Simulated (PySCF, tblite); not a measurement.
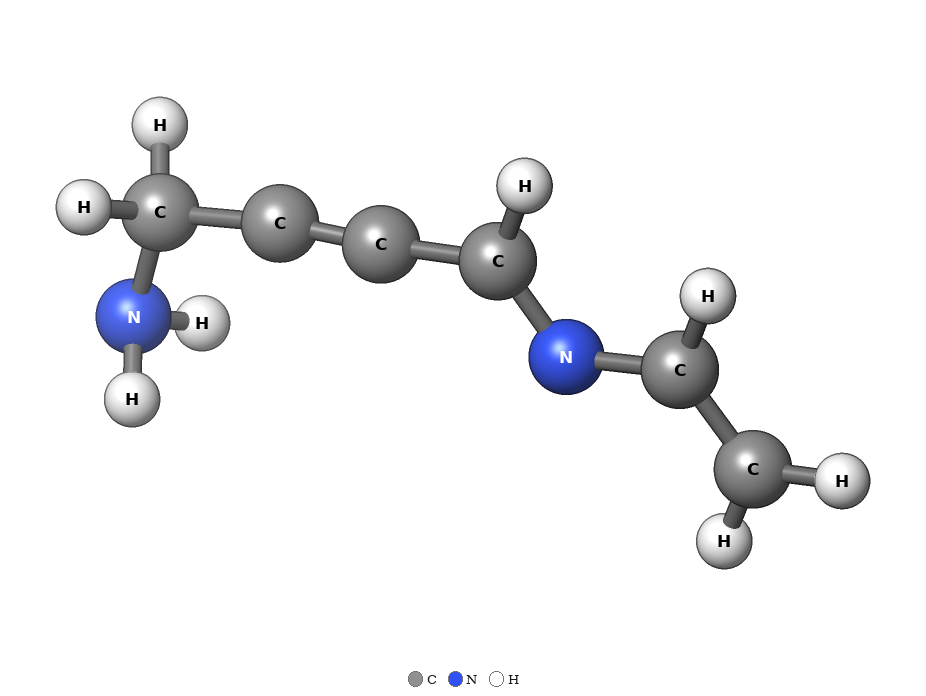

A ball-and-stick model of a molecule.

The computed structure is the end point of a GFN2-xTB optimisation. A GFN2-xTB frequency run at this geometry shows a minimum.

Question: Which formula does it have?

Answer: C₆H₈N₂, 16 atoms: 6 carbon, 8 hydrogen and 2 nitrogen.

Question: What is the point group of this geometry?

Answer: Cs.

Question: How many bonds of each kind are drawn?

Answer: 6 C–H, 4 C–C, 3 C–N, 2 N–H.

Question: Does it have rings?

Answer: It has no ring.

Question: Name functional groups in it.

Answer: Among them: primary amine, alkene, alkyne, imine.

The parts below concern this one geometry. Atoms keep their numbers from picture to picture.

## Shape

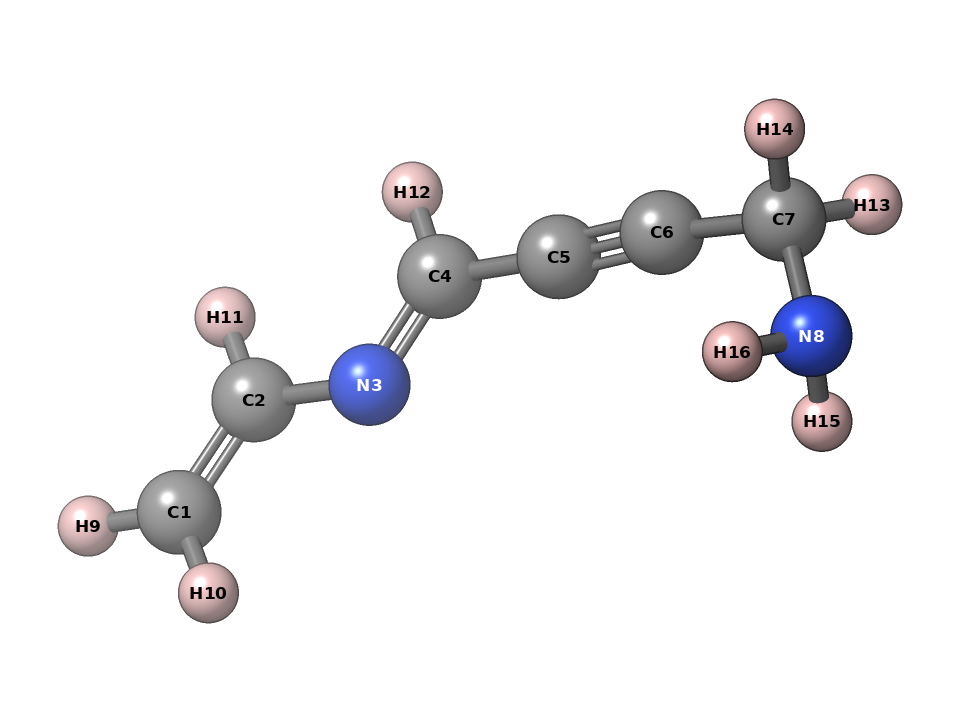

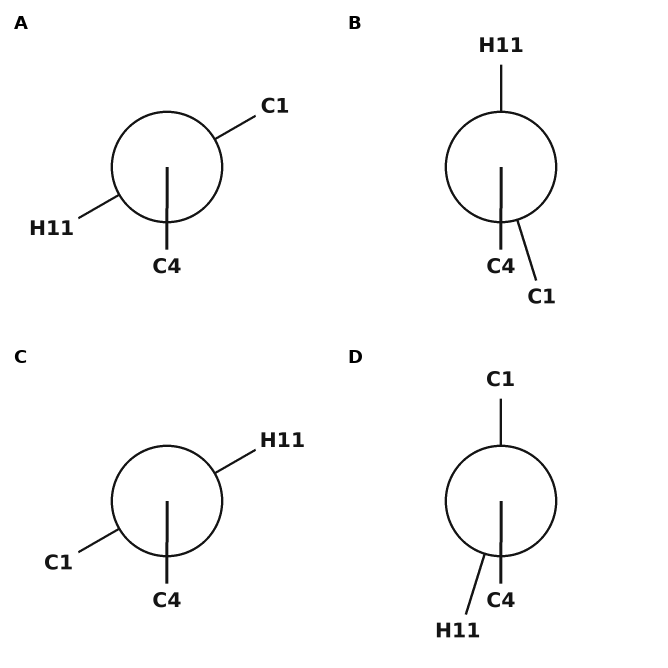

Distant atoms are faded towards the background colour. Bonds that would overlap in a projection are set slightly apart. A GFN2-xTB frequency run at this geometry shows a minimum.

Question: Which Newman projection shows the view along N3–C2, with N3 in front?

Answer: D. The torsion angle C4–N3–C2–C1 is 180°, antiperiplanar (anti).

## Excitation

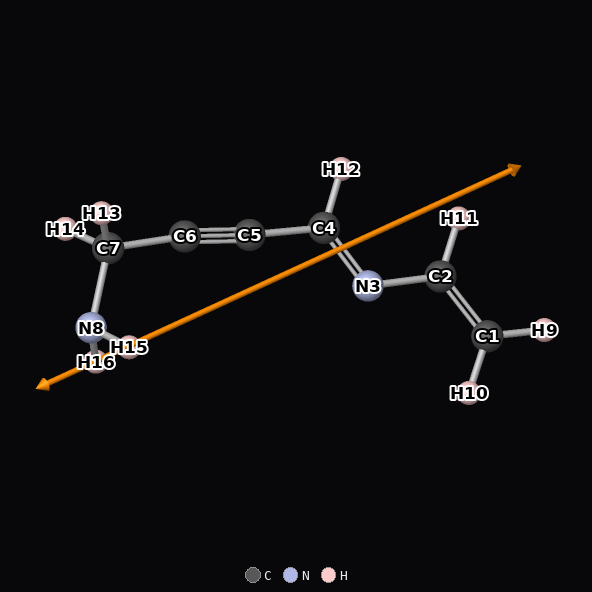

The double arrow shows the direction of the transition dipole to excited singlet state 7 (its length means nothing). A GFN2-xTB frequency run at this geometry shows a minimum. Level of theory: TDDFT ωB97X-D/def2-SVPD, vertical, gas phase, core orbitals frozen in the response (PySCF 2.14.0).

Question: Give its energy, strength and character.

Answer: 6.80 eV (182 nm), oscillator strength 0.085, mainly HOMO−1 → LUMO+1 (weight 0.79); transition dipole 1.82 D.

## NMR shielding

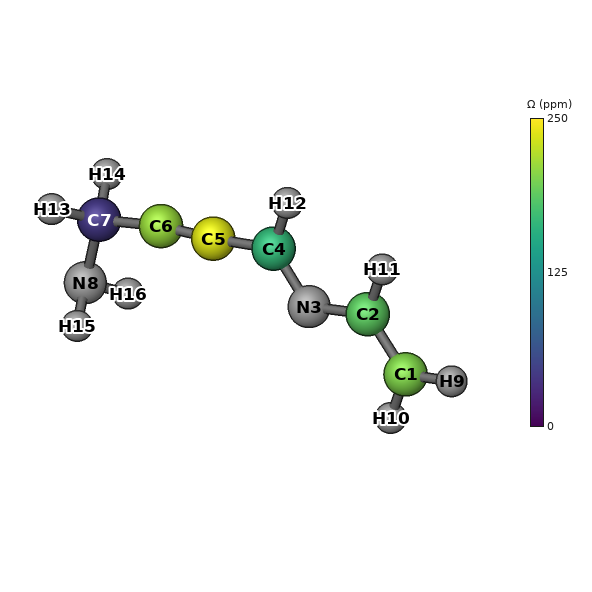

The C atoms are coloured by the span of their shielding tensor. A GFN2-xTB frequency run at this geometry shows a minimum. Method: GIAO PBE0/pcSseg-1 NMR shielding, non-relativistic, gas phase (PySCF 2.14.0). Principal shieldings σ11 ≤ σ22 ≤ σ33, span Ω = σ33 − σ11, skew κ = 3(σiso − σ22)/Ω.

Question: Which C atom has the most anisotropic shielding?

Answer: C5, with a span of 237 ppm.

Give the shielding tensors of the C atoms.

| atom | σ11 | σ22 | σ33 | σiso | Ω | κ |
| --- | --- | --- | --- | --- | --- | --- |
| C1 | −44.3 | 61.6 | 158.8 | 58.7 | 203.0 | −0.04 |
| C2 | −73.9 | 58.0 | 114.5 | 32.9 | 188.4 | −0.40 |
| C4 | −48.1 | 51.1 | 118.7 | 40.6 | 166.8 | −0.19 |
| C5 | 13.9 | 24.0 | 251.1 | 96.3 | 237.1 | 0.92 |
| C6 | 4.6 | 9.2 | 216.2 | 76.7 | 211.6 | 0.96 |
| C7 | 128.9 | 151.6 | 170.1 | 150.2 | 41.3 | −0.10 |

Shieldings and span in ppm.

## Charges

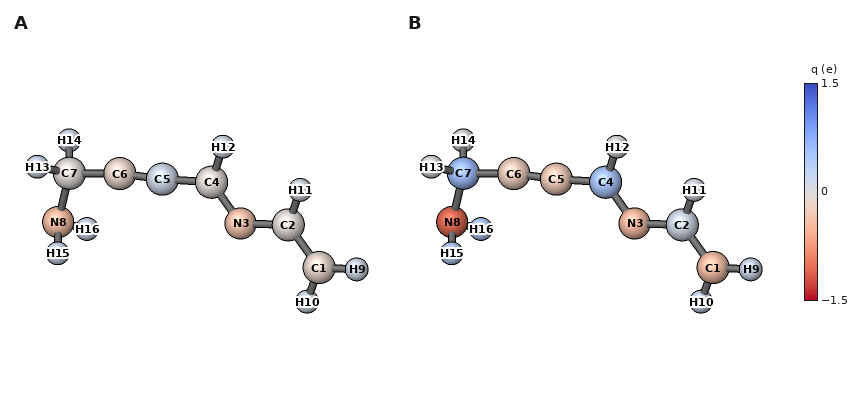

Atomic charges of one calculation by 2 schemes, on one colour scale. A GFN2-xTB frequency run at this geometry shows a minimum. Method: PBE0/pcSseg-1 (PySCF 2.14.0).

Question: The schemes are ESP-fitted, Mulliken. Which panel shows which?

Answer: A Mulliken, B ESP-fitted.

List the charges (e), one line for each set of equivalent atoms.

```json
{"atom": "C1", "Mulliken": "−0.12", "ESP-fitted": "−0.42"}
{"atom": "C2", "Mulliken": "−0.04", "ESP-fitted": "0.12"}
{"atom": "N3", "Mulliken": "−0.35", "ESP-fitted": "−0.45"}
{"atom": "C4", "Mulliken": "−0.07", "ESP-fitted": "0.49"}
{"atom": "C5", "Mulliken": "0.13", "ESP-fitted": "−0.28"}
{"atom": "C6", "Mulliken": "−0.15", "ESP-fitted": "−0.24"}
{"atom": "C7", "Mulliken": "−0.04", "ESP-fitted": "0.58"}
{"atom": "N8", "Mulliken": "−0.44", "ESP-fitted": "−1.07"}
{"atom": "H9", "Mulliken": "0.12", "ESP-fitted": "0.17"}
{"atom": "H10", "Mulliken": "0.13", "ESP-fitted": "0.19"}
{"atom": "H11", "Mulliken": "0.08", "ESP-fitted": "0.07"}
{"atom": "H12", "Mulliken": "0.10", "ESP-fitted": "0.01"}
{"atom": "H13, H14", "Mulliken": "0.15", "ESP-fitted": "0.01"}
{"atom": "H15, H16", "Mulliken": "0.18", "ESP-fitted": "0.40"}
```

Mulliken values depend strongly on the basis set and can even reverse the polarity of a bond.

Wall-clock times with 16 atoms in the input: PBE0/pcSseg-1 NMR shielding in PySCF, 22 s; TDDFT wB97X-D/def2-SVPD in PySCF, 57 s. They ran on one thread of Arm Neoverse V1. Each time covers all that its run computed. The hosts were shared with other jobs.
